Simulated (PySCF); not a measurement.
# TcO4 (-3): ligand-field states

Wanted: ligand-field states for TcO4 (-3).

Computed with PySCF 2.14.0 and routines of our own; the level stands in each step. Atoms count from 0.

## (1) The starting structure

5 atoms, charge -3, states of the metal's open shell are computed; geometry from: model geometry, bond lengths from ionic radii.

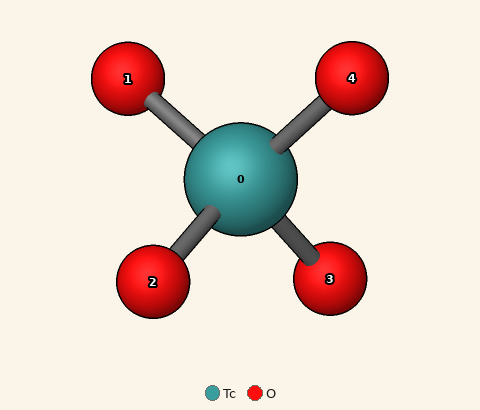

The starting geometry (technetium teal, oxygen red); sticks join atoms by distance alone.

## (2) Ligand-field states: state-averaged CASSCF in water

The job: settings as JSON, then the geometry in Å.

```
{"job": {"kind": "lf", "basis": {"metal": "x2c-TZVPall", "ligand": "x2c-SVPall"}, "nevpt": true, "solvent": "water"}, "charge": -3, "metal": "Tc", "open_shell": "d2"}
Tc     0.000000     0.000000     0.000000
O      1.062324     1.062324     1.062325
O     -1.062324    -1.062324     1.062325
O     -1.062324     1.062324    -1.062325
O      1.062324    -1.062324    -1.062325
```

Level: state-averaged CASSCF of the metal d shell, SC-NEVPT2 on the averaged canonical orbitals, state-interaction spin-orbit coupling.

Command:

```console
OMP_NUM_THREADS=1 python lf_run.py task.json out
```

The driver reads the jobs from task.json and runs them one after another.

Output:

```text
basis functions 119, electrons 78, active (2e, 5o)
stage 1: DIIS on the effective Fock matrix, level shift 0.30
cycle   1  E = -4575.9611308536  dE = -4.576e+03  max|g| = 3.667e+00
cycle   2  E = -4576.7302320985  dE = -7.691e-01  max|g| = 2.271e+00
cycle   3  E = -4581.1476408987  dE = -4.417e+00  max|g| = 1.115e+00
cycle   4  E = -4578.7286040719  dE =  2.419e+00  max|g| = 1.470e+00
cycle   5  E = -4575.8707140205  dE =  2.858e+00  max|g| = 1.954e+00
cycle   6  E = -4577.0378828023  dE = -1.167e+00  max|g| = 1.766e+00
cycle   7  E = -4580.9905173598  dE = -3.953e+00  max|g| = 1.502e+00
cycle   8  E = -4582.3773943870  dE = -1.387e+00  max|g| = 6.237e-01
cycle   9  E = -4582.5881913832  dE = -2.108e-01  max|g| = 1.170e-01
cycle  10  E = -4582.5909646163  dE = -2.773e-03  max|g| = 1.229e-01
cycle  11  E = -4582.6073412118  dE = -1.638e-02  max|g| = 3.245e-02
cycle  12  E = -4582.6087368389  dE = -1.396e-03  max|g| = 3.228e-02
cycle  13  E = -4582.6097020055  dE = -9.652e-04  max|g| = 1.011e-02
cycle  14  E = -4582.6098492405  dE = -1.472e-04  max|g| = 4.054e-03
cycle  15  E = -4582.6098791947  dE = -2.995e-05  max|g| = 3.792e-03
cycle  16  E = -4582.6098967654  dE = -1.757e-05  max|g| = 1.762e-03
cycle  17  E = -4582.6099022921  dE = -5.527e-06  max|g| = 1.028e-03
cycle  18  E = -4582.6099037051  dE = -1.413e-06  max|g| = 6.072e-04
cycle  19  E = -4582.6099040857  dE = -3.806e-07  max|g| = 3.447e-04
cycle  20  E = -4582.6099041804  dE = -9.474e-08  max|g| = 1.941e-04
cycle  21  E = -4582.6099042049  dE = -2.452e-08  max|g| = 1.070e-04
cycle  22  E = -4582.6099042110  dE = -6.092e-09  max|g| = 5.997e-05
cycle  23  E = -4582.6099042128  dE = -1.736e-09  max|g| = 3.381e-05
cycle  24  E = -4582.6099042134  dE = -6.057e-10  max|g| = 1.846e-05
cycle  25  E = -4582.6099042135  dE = -1.837e-10  max|g| = 1.011e-05
cycle  26  E = -4582.6099042136  dE = -6.366e-11  max|g| = 5.418e-06
converged average energy = -4582.6099042136

 mult deg   label        CASSCF/cm-1   NEVPT2/cm-1
   3   1   3A2                 0.0           0.0
   1   2   1E               8994.1        7421.4
   1   1   1A1             16391.7       13423.0
   3   3   3T2             16313.1       16015.5
   3   3   3T1             21520.8       19548.9
   1   3   1T2             26023.6       22108.1
   1   3   1T1             26698.1       23124.9
   3   3   3T1             35744.1       31761.2
   1   2   1E              40163.0       35889.9
   1   3   1T2             43988.3       37251.5
   1   1   1A1             55511.9       43839.1

spin-orbit levels / cm-1
      0.00  x3  3A2 0.99
   7330.43  x2  1E 0.98
  13352.54  x1  1A1 0.97
  15957.97  x1  3T2 1.00
  16013.30  x3  3T2 0.98
  16146.35  x3  3T2 0.99
  16164.36  x2  3T2 0.96
  19514.74  x3  3T1 0.99
  19588.43  x2  3T1 0.97
  19783.43  x3  3T1 0.99
  19986.19  x1  3T1 0.97
  22145.53  x3  1T2 0.99
  23219.46  x3  1T1 0.99
  31755.92  x1  3T1 0.99
  31871.85  x3  3T1 0.99
  32007.07  x2  3T1 0.99
  32049.24  x3  3T1 0.99
  36059.77  x2  1E 1.00
  37417.98  x3  1T2 1.00
  44048.13  x1  1A1 0.99
```

Wall time 8.1 s (1 thread of Arm Neoverse V2, shared host); peak memory 0.32 GiB.

Warnings kept with the result: strongly covalent, metal-shell active space is small for this complex.

In short:

```tsv
quantity	value
spin-orbit constant ζ	683 cm⁻¹
```

Powder susceptibility:

```tsv
T (K)	χT (cm³ K/mol)	μ(eff)
2	0.889	2.67
5	0.889	2.67
10	0.889	2.67
20	0.889	2.67
30	0.890	2.67
50	0.891	2.67
75	0.892	2.67
100	0.893	2.67
150	0.895	2.67
200	0.897	2.68
250	0.899	2.68
300	0.901	2.69
```

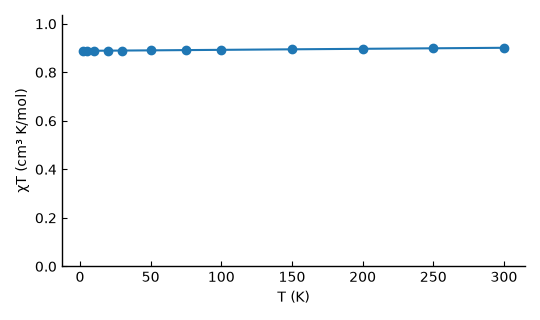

χT against temperature.

## (3) Ligand-field states: state-averaged CASSCF (angle to the S4 axis at 45°) in water

The job: settings as JSON, then the geometry in Å.

```
{"job": {"kind": "lf", "basis": {"metal": "x2c-TZVPall", "ligand": "x2c-SVPall"}, "nevpt": true, "solvent": "water", "reuse": true}, "charge": -3, "metal": "Tc", "open_shell": "d2"}
Tc     0.000000     0.000000     0.000000
O      0.920000     0.920000     1.301076
O     -0.920000    -0.920000     1.301076
O     -0.920000     0.920000    -1.301076
O      0.920000    -0.920000    -1.301076
```

Method: state-averaged CASSCF of the metal d shell, SC-NEVPT2 on the averaged canonical orbitals, state-interaction spin-orbit coupling.

Output:

```text
basis functions 119, electrons 78, active (2e, 5o)
start from the orbitals of the previous structure
stage 1: DIIS on the effective Fock matrix, level shift 0.30
cycle   1  E = -4579.5718079437  dE = -4.580e+03  max|g| = 2.786e+00
cycle   2  E = -4582.3060687104  dE = -2.734e+00  max|g| = 7.702e-01
cycle   3  E = -4582.5315655576  dE = -2.255e-01  max|g| = 1.627e-01
cycle   4  E = -4582.5646896302  dE = -3.312e-02  max|g| = 7.506e-02
cycle   5  E = -4582.5704361864  dE = -5.747e-03  max|g| = 5.438e-02
cycle   6  E = -4582.5733362773  dE = -2.900e-03  max|g| = 2.678e-02
cycle   7  E = -4582.5740777506  dE = -7.415e-04  max|g| = 1.336e-02
cycle   8  E = -4582.5743019882  dE = -2.242e-04  max|g| = 6.441e-03
cycle   9  E = -4582.5743682119  dE = -6.622e-05  max|g| = 3.368e-03
cycle  10  E = -4582.5743910485  dE = -2.284e-05  max|g| = 1.887e-03
cycle  11  E = -4582.5743986701  dE = -7.622e-06  max|g| = 1.199e-03
cycle  12  E = -4582.5744013489  dE = -2.679e-06  max|g| = 7.757e-04
cycle  13  E = -4582.5744022549  dE = -9.060e-07  max|g| = 5.044e-04
cycle  14  E = -4582.5744025703  dE = -3.154e-07  max|g| = 3.109e-04
cycle  15  E = -4582.5744026855  dE = -1.152e-07  max|g| = 1.861e-04
cycle  16  E = -4582.5744027242  dE = -3.875e-08  max|g| = 1.092e-04
cycle  17  E = -4582.5744027371  dE = -1.286e-08  max|g| = 6.692e-05
cycle  18  E = -4582.5744027415  dE = -4.422e-09  max|g| = 3.875e-05
cycle  19  E = -4582.5744027430  dE = -1.484e-09  max|g| = 2.443e-05
cycle  20  E = -4582.5744027436  dE = -5.602e-10  max|g| = 1.428e-05
cycle  21  E = -4582.5744027438  dE = -1.946e-10  max|g| = 8.403e-06
converged average energy = -4582.5744027438

 mult deg   label        CASSCF/cm-1   NEVPT2/cm-1
   3   1   3B1                 0.0           0.0
   1   1   1A1              5793.7        5508.7
   1   1   1B1              9661.1        7591.0
   3   1   3B2              8321.3        7740.4
   3   1   3A2              9055.1        8227.3
   1   1   1A2             13630.3       12038.1
   1   1   1A1             15398.8       12825.7
   1   1   1B2             18764.1       14596.9
   1   1   1A1             25383.4       20931.5
   3   2   3E              20373.4       21231.4
   3   2   3E              26744.3       26452.0
   1   2   1E              29440.3       26795.3
   3   2   3E              33532.0       28804.1
   1   2   1E              34297.2       30041.9
   1   2   1E              40035.0       34400.0
   3   1   3A2             47497.5       44320.6
   1   1   1B1             52409.0       48239.1
   1   1   1B2             55613.0       49384.6
   1   1   1A1             63222.6       53242.9

spin-orbit levels / cm-1
      0.00  x2  3B1 0.99
     28.64  x1  3B1 0.99
   5231.25  x1  1A1 0.89 3A2 0.10
   6953.47  x1  1B1 0.55 3B2 0.44
   7894.47  x2  3B2 0.99
   8332.38  x2  3A2 1.00
   8497.02  x1  3B2 0.56 1B1 0.44
   8581.88  x1  3A2 0.88 1A1 0.11
  12135.39  x1  1A2 1.00
  12886.68  x1  1A1 0.99
  14684.19  x1  1B2 0.99
  20961.39  x1  3E 0.98
  20967.81  x1  3E 0.98
  21069.21  x1  1A1 0.93 3E 0.06
  21325.99  x2  3E 0.99
  21615.17  x1  3E 0.98
  21664.49  x1  3E 0.92 1A1 0.06
  26170.94  x2  3E 0.59 1E 0.39
  26566.49  x1  3E 0.99
  26568.17  x1  3E 0.99
  26724.32  x1  3E 0.98
  26742.11  x1  3E 0.98
  27137.72  x2  1E 0.53 3E 0.40 3E 0.07
  28714.84  x1  3E 0.99
  28717.51  x1  3E 0.99
  29120.02  x2  3E 0.91 1E 0.08
  29212.95  x1  3E 0.99
  29227.74  x1  3E 0.99
  30159.87  x2  1E 0.99
  34580.30  x2  1E 1.00
```

Run time: 5.2 s. Hardware: 1 thread of Arm Neoverse V2, shared host; peak memory 0.32 GiB.

Warnings kept with the result: strongly covalent, metal-shell active space is small for this complex.

From this job:

```tsv
quantity	value
spin-orbit constant ζ	677 cm⁻¹
```

Powder susceptibility:

```tsv
T (K)	χT (cm³ K/mol)	μ(eff)
2	0.429	1.85
20	0.727	2.41
100	0.858	2.62
300	0.880	2.65
```

## (4) Ligand-field states: state-averaged CASSCF (angle to the S4 axis at 50°) in water

The job: settings as JSON, then the geometry in Å.

```
{"job": {"kind": "lf", "basis": {"metal": "x2c-TZVPall", "ligand": "x2c-SVPall"}, "nevpt": true, "solvent": "water", "reuse": true}, "charge": -3, "metal": "Tc", "open_shell": "d2"}
Tc     0.000000     0.000000     0.000000
O      0.996682     0.996682     1.182729
O     -0.996682    -0.996682     1.182729
O     -0.996682     0.996682    -1.182729
O      0.996682    -0.996682    -1.182729
```

With the program's defaults for keys left out, this is: state-averaged CASSCF of the metal d shell, SC-NEVPT2 on the averaged canonical orbitals, state-interaction spin-orbit coupling.

Output:

```text
basis functions 119, electrons 78, active (2e, 5o)
start from the orbitals of the previous structure
stage 1: DIIS on the effective Fock matrix, level shift 0.30
cycle   1  E = -4581.6208205549  dE = -4.582e+03  max|g| = 1.399e+00
cycle   2  E = -4582.5125454712  dE = -8.917e-01  max|g| = 4.077e-01
cycle   3  E = -4582.5877948964  dE = -7.525e-02  max|g| = 1.098e-01
cycle   4  E = -4582.5994349523  dE = -1.164e-02  max|g| = 4.621e-02
cycle   5  E = -4582.6012711873  dE = -1.836e-03  max|g| = 2.559e-02
cycle   6  E = -4582.6021872918  dE = -9.161e-04  max|g| = 1.346e-02
cycle   7  E = -4582.6023967908  dE = -2.095e-04  max|g| = 7.424e-03
cycle   8  E = -4582.6024599344  dE = -6.314e-05  max|g| = 3.943e-03
cycle   9  E = -4582.6024793895  dE = -1.946e-05  max|g| = 2.489e-03
cycle  10  E = -4582.6024863767  dE = -6.987e-06  max|g| = 1.514e-03
cycle  11  E = -4582.6024886256  dE = -2.249e-06  max|g| = 8.957e-04
cycle  12  E = -4582.6024893385  dE = -7.129e-07  max|g| = 5.079e-04
cycle  13  E = -4582.6024895643  dE = -2.258e-07  max|g| = 2.863e-04
cycle  14  E = -4582.6024896350  dE = -7.064e-08  max|g| = 1.606e-04
cycle  15  E = -4582.6024896551  dE = -2.018e-08  max|g| = 8.873e-05
cycle  16  E = -4582.6024896614  dE = -6.292e-09  max|g| = 4.873e-05
cycle  17  E = -4582.6024896633  dE = -1.884e-09  max|g| = 2.686e-05
cycle  18  E = -4582.6024896639  dE = -5.921e-10  max|g| = 1.483e-05
cycle  19  E = -4582.6024896641  dE = -1.974e-10  max|g| = 8.161e-06
converged average energy = -4582.6024896641

 mult deg   label        CASSCF/cm-1   NEVPT2/cm-1
   3   1   3B1                 0.0           0.0
   1   1   1A1              7732.9        6526.3
   1   1   1B1              9432.2        7607.5
   3   1   3B2             12210.8       11880.5
   3   1   3A2             15205.7       13396.5
   1   1   1A1             16550.2       13617.0
   1   1   1A2             19939.9       17128.5
   3   2   3E              18352.7       18299.1
   1   1   1B2             22366.8       18391.5
   3   2   3E              24617.5       23178.3
   1   2   1E              27673.1       24098.0
   1   2   1E              30564.7       26675.3
   1   1   1A1             32713.2       28557.1
   3   2   3E              33819.6       29617.7
   1   2   1E              41698.3       35298.0
   3   1   3A2             41342.7       37628.4
   1   1   1B1             46132.7       41614.3
   1   1   1B2             49579.3       42892.4
   1   1   1A1             58197.3       47247.0

spin-orbit levels / cm-1
      0.00  x2  3B1 0.99
      9.39  x1  3B1 0.99
   6416.99  x1  1A1 0.97
   7479.10  x1  1B1 0.96
  11983.07  x2  3B2 0.99
  12060.54  x1  3B2 0.97 1B1 0.03
  13341.29  x1  3A2 0.57 1A1 0.41
  13475.61  x2  3A2 1.00
  13802.35  x1  1A1 0.58 3A2 0.40
  17175.02  x1  1A2 0.98
  18054.86  x1  3E 0.76 1B2 0.22
  18181.06  x1  3E 0.99
  18394.50  x2  3E 0.99
  18551.95  x1  1B2 0.77 3E 0.22
  18579.78  x1  3E 0.97
  18590.55  x1  3E 0.98
  23202.01  x1  3E 0.99
  23213.84  x2  3E 0.93 1E 0.06
  23222.14  x1  3E 0.99
  23424.50  x1  3E 0.99
  23449.90  x1  3E 0.98
  24174.13  x2  1E 0.92 3E 0.06
  26765.07  x2  1E 0.99
  28716.13  x1  1A1 0.97
  29635.34  x1  3E 0.96
  29637.29  x1  3E 0.99
  29845.58  x2  3E 0.98
  29947.30  x1  3E 0.99
  29980.15  x1  3E 0.99
  35462.85  x2  1E 1.00
```

Run time: 5 s. Hardware: 1 thread of Arm Neoverse V2, shared host; peak memory 0.32 GiB.

Warnings kept with the result: strongly covalent, metal-shell active space is small for this complex.

Key values:

```tsv
quantity	value
spin-orbit constant ζ	682 cm⁻¹
```

Powder susceptibility:

```tsv
T (K)	χT (cm³ K/mol)	μ(eff)
2	0.558	2.11
20	0.863	2.63
100	0.888	2.67
300	0.898	2.68
```

## (5) Ligand-field states: state-averaged CASSCF (angle to the S4 axis at 60°) in water

The job: settings as JSON, then the geometry in Å.

```
{"job": {"kind": "lf", "basis": {"metal": "x2c-TZVPall", "ligand": "x2c-SVPall"}, "nevpt": true, "solvent": "water", "reuse": true}, "charge": -3, "metal": "Tc", "open_shell": "d2"}
Tc     0.000000     0.000000     0.000000
O      1.126765     1.126765     0.920000
O     -1.126765    -1.126765     0.920000
O     -1.126765     1.126765    -0.920000
O      1.126765    -1.126765    -0.920000
```

Level: state-averaged CASSCF of the metal d shell, SC-NEVPT2 on the averaged canonical orbitals, state-interaction spin-orbit coupling.

Output:

```text
basis functions 119, electrons 78, active (2e, 5o)
start from the orbitals of the previous structure
stage 1: DIIS on the effective Fock matrix, level shift 0.30
cycle   1  E = -4579.7792947547  dE = -4.580e+03  max|g| = 2.319e+00
cycle   2  E = -4582.3209638315  dE = -2.542e+00  max|g| = 4.587e-01
cycle   3  E = -4582.5529999107  dE = -2.320e-01  max|g| = 1.875e-01
cycle   4  E = -4582.5845633247  dE = -3.156e-02  max|g| = 1.143e-01
cycle   5  E = -4582.5984311026  dE = -1.387e-02  max|g| = 5.038e-02
cycle   6  E = -4582.6009470510  dE = -2.516e-03  max|g| = 2.938e-02
cycle   7  E = -4582.6019339800  dE = -9.869e-04  max|g| = 1.409e-02
cycle   8  E = -4582.6022348114  dE = -3.008e-04  max|g| = 7.954e-03
cycle   9  E = -4582.6023393135  dE = -1.045e-04  max|g| = 5.464e-03
cycle  10  E = -4582.6023769341  dE = -3.762e-05  max|g| = 3.430e-03
cycle  11  E = -4582.6023901735  dE = -1.324e-05  max|g| = 2.110e-03
cycle  12  E = -4582.6023944406  dE = -4.267e-06  max|g| = 1.227e-03
cycle  13  E = -4582.6023959987  dE = -1.558e-06  max|g| = 7.054e-04
cycle  14  E = -4582.6023965893  dE = -5.906e-07  max|g| = 3.953e-04
cycle  15  E = -4582.6023967610  dE = -1.717e-07  max|g| = 2.221e-04
cycle  16  E = -4582.6023968176  dE = -5.651e-08  max|g| = 1.233e-04
cycle  17  E = -4582.6023968387  dE = -2.114e-08  max|g| = 7.292e-05
cycle  18  E = -4582.6023968470  dE = -8.265e-09  max|g| = 4.725e-05
cycle  19  E = -4582.6023968499  dE = -2.960e-09  max|g| = 3.007e-05
cycle  20  E = -4582.6023968510  dE = -1.087e-09  max|g| = 1.960e-05
cycle  21  E = -4582.6023968514  dE = -4.247e-10  max|g| = 1.361e-05
cycle  22  E = -4582.6023968516  dE = -1.992e-10  max|g| = 8.928e-06
converged average energy = -4582.6023968516

 mult deg   label        CASSCF/cm-1   NEVPT2/cm-1
   3   1   3B1                 0.0           0.0
   1   1   1A1              8162.1        6049.9
   1   1   1B1              8310.7        7025.8
   3   2   3E              13531.0       13341.5
   1   1   1A1             17299.2       14682.2
   3   2   3E              18489.8       16654.9
   1   2   1E              22086.2       18585.5
   3   1   3B2             21388.2       20922.5
   1   2   1E              24790.4       21408.7
   3   1   3A2             25853.3       25791.9
   1   1   1B2             30173.7       26402.3
   3   1   3A2             33393.3       28381.3
   1   1   1B1             33955.0       30685.2
   1   1   1A2             35037.0       31195.8
   1   1   1B2             38687.1       32207.3
   3   2   3E              39186.4       35584.8
   1   1   1A1             42098.6       35977.8
   1   2   1E              47419.0       40948.1
   1   1   1A1             61294.7       51302.0

spin-orbit levels / cm-1
      0.00  x1  3B1 0.99
      7.91  x2  3B1 0.99
   5953.37  x1  1A1 0.97
   6943.69  x1  1B1 0.98
  13347.48  x1  3E 1.00
  13403.58  x1  3E 0.95
  13426.52  x2  3E 0.99
  13501.76  x1  3E 0.99
  13524.94  x1  3E 0.99
  14585.91  x1  1A1 0.92 3E 0.06
  16527.54  x1  3E 0.99
  16585.21  x1  3E 0.97
  16736.95  x2  3E 0.99
  16988.48  x1  3E 1.00
  17098.87  x1  3E 0.93 1A1 0.06
  18638.84  x2  1E 0.98
  21034.17  x2  3B2 0.97
  21043.72  x1  3B2 0.99
  21475.34  x2  1E 0.98
  25972.22  x1  3A2 0.99
  25980.14  x2  3A2 0.99
  26440.49  x1  1B2 0.99
  28489.77  x1  3A2 0.99
  28513.70  x2  3A2 0.99
  30864.41  x1  1B1 1.00
  31247.48  x1  1A2 0.99
  32369.55  x1  1B2 1.00
  35627.43  x1  3E 0.79 1A1 0.20
  35766.81  x1  3E 0.99
  35780.88  x2  3E 0.99
```

Run time: 5.4 s. Hardware: 1 thread of Arm Neoverse V2, shared host; peak memory 0.32 GiB.

Warnings kept with the result: strongly covalent, metal-shell active space is small for this complex.

In short:

```tsv
quantity	value
spin-orbit constant ζ	683 cm⁻¹
```

Powder susceptibility:

```tsv
T (K)	χT (cm³ K/mol)	μ(eff)
2	0.306	1.56
20	0.866	2.63
100	0.888	2.66
300	0.898	2.68
```

## (6) Ligand-field states: state-averaged CASSCF (angle to the S4 axis at 65°) in water

The job: settings as JSON, then the geometry in Å.

```
{"job": {"kind": "lf", "basis": {"metal": "x2c-TZVPall", "ligand": "x2c-SVPall"}, "nevpt": true, "solvent": "water", "reuse": true}, "charge": -3, "metal": "Tc", "open_shell": "d2"}
Tc     0.000000     0.000000     0.000000
O      1.179176     1.179176     0.777618
O     -1.179176    -1.179176     0.777618
O     -1.179176     1.179176    -0.777618
O      1.179176    -1.179176    -0.777618
```

Method: state-averaged CASSCF of the metal d shell, SC-NEVPT2 on the averaged canonical orbitals, state-interaction spin-orbit coupling.

Output:

```text
basis functions 119, electrons 78, active (2e, 5o)
start from the orbitals of the previous structure
stage 1: DIIS on the effective Fock matrix, level shift 0.30
cycle   1  E = -4581.6788613671  dE = -4.582e+03  max|g| = 1.077e+00
cycle   2  E = -4582.4997418851  dE = -8.209e-01  max|g| = 2.632e-01
cycle   3  E = -4582.5697065249  dE = -6.996e-02  max|g| = 9.519e-02
cycle   4  E = -4582.5802313764  dE = -1.052e-02  max|g| = 4.088e-02
cycle   5  E = -4582.5819736218  dE = -1.742e-03  max|g| = 2.424e-02
cycle   6  E = -4582.5826501105  dE = -6.765e-04  max|g| = 1.150e-02
cycle   7  E = -4582.5828340888  dE = -1.840e-04  max|g| = 6.235e-03
cycle   8  E = -4582.5829021715  dE = -6.808e-05  max|g| = 3.239e-03
cycle   9  E = -4582.5829226772  dE = -2.051e-05  max|g| = 2.317e-03
cycle  10  E = -4582.5829311054  dE = -8.428e-06  max|g| = 1.518e-03
cycle  11  E = -4582.5829344617  dE = -3.356e-06  max|g| = 9.844e-04
cycle  12  E = -4582.5829355515  dE = -1.090e-06  max|g| = 5.909e-04
cycle  13  E = -4582.5829360028  dE = -4.513e-07  max|g| = 3.455e-04
cycle  14  E = -4582.5829362037  dE = -2.009e-07  max|g| = 1.990e-04
cycle  15  E = -4582.5829362765  dE = -7.276e-08  max|g| = 1.367e-04
cycle  16  E = -4582.5829363052  dE = -2.871e-08  max|g| = 8.983e-05
cycle  17  E = -4582.5829363165  dE = -1.131e-08  max|g| = 6.304e-05
cycle  18  E = -4582.5829363215  dE = -4.951e-09  max|g| = 4.464e-05
cycle  19  E = -4582.5829363237  dE = -2.244e-09  max|g| = 3.095e-05
cycle  20  E = -4582.5829363247  dE = -9.559e-10  max|g| = 2.192e-05
cycle  21  E = -4582.5829363251  dE = -4.902e-10  max|g| = 1.615e-05
cycle  22  E = -4582.5829363254  dE = -2.401e-10  max|g| = 1.187e-05
cycle  23  E = -4582.5829363255  dE = -1.237e-10  max|g| = 8.765e-06
converged average energy = -4582.5829363255

 mult deg   label        CASSCF/cm-1   NEVPT2/cm-1
   3   1   3B1                 0.0           0.0
   1   1   1A1              5394.0        2273.2
   1   1   1B1              7578.2        6573.2
   3   2   3E              10123.1        9825.0
   1   2   1E              18027.1       14621.8
   3   2   3E              16816.5       15933.3
   1   1   1A1             19479.9       17741.1
   1   2   1E              23850.5       21419.6
   3   1   3A2             22169.8       22861.0
   3   1   3B2             26573.4       25820.7
   1   1   1B1             28700.6       26862.2
   1   1   1B2             31393.0       27850.9
   1   1   1B2             37512.5       31438.7
   1   1   1A1             39601.7       32910.7
   3   1   3A2             40069.2       36172.2
   1   1   1A2             43495.4       39942.8
   3   2   3E              43387.4       40452.2
   1   2   1E              51405.0       45722.7
   1   1   1A1             73137.1       64301.0

spin-orbit levels / cm-1
      0.00  x1  3B1 0.99
     16.73  x2  3B1 0.99
   2210.32  x1  1A1 0.98
   6503.23  x1  1B1 0.98
   9774.82  x1  3E 1.00
   9835.83  x1  3E 0.97
   9930.40  x2  3E 0.99
  10095.58  x1  3E 0.99
  10128.55  x1  3E 0.99
  14701.00  x2  1E 0.99
  15771.31  x1  3E 1.00
  15845.16  x1  3E 0.98
  16048.80  x2  3E 0.99
  16103.03  x1  3E 0.91 1A1 0.08
  16316.35  x1  3E 1.00
  17955.38  x1  1A1 0.91 3E 0.08
  21442.82  x2  1E 0.95 3A2 0.05
  23075.38  x1  3A2 0.99
  23155.85  x2  3A2 0.94 1E 0.05
  25917.39  x1  3B2 0.98
  25929.03  x2  3B2 1.00
  27067.24  x1  1B1 0.98
  27987.85  x1  1B2 0.99
  31539.99  x1  1B2 0.99
  33103.14  x1  1A1 0.99
  36246.31  x1  3A2 0.98
  36250.85  x2  3A2 0.99
  39746.51  x1  1A2 0.74 3E 0.26
  40584.58  x1  3E 1.00
  40618.99  x1  3E 0.99
```

It took 5.5 s on 1 thread of Arm Neoverse V2, shared host; peak memory 0.32 GiB.

Warnings kept with the result: strongly covalent, metal-shell active space is small for this complex.

Key values:

```tsv
quantity	value
spin-orbit constant ζ	684 cm⁻¹
```

Powder susceptibility:

```tsv
T (K)	χT (cm³ K/mol)	μ(eff)
2	0.140	1.06
20	0.787	2.51
100	0.871	2.64
300	0.885	2.66
```

(Continued in part 2 of 2.)
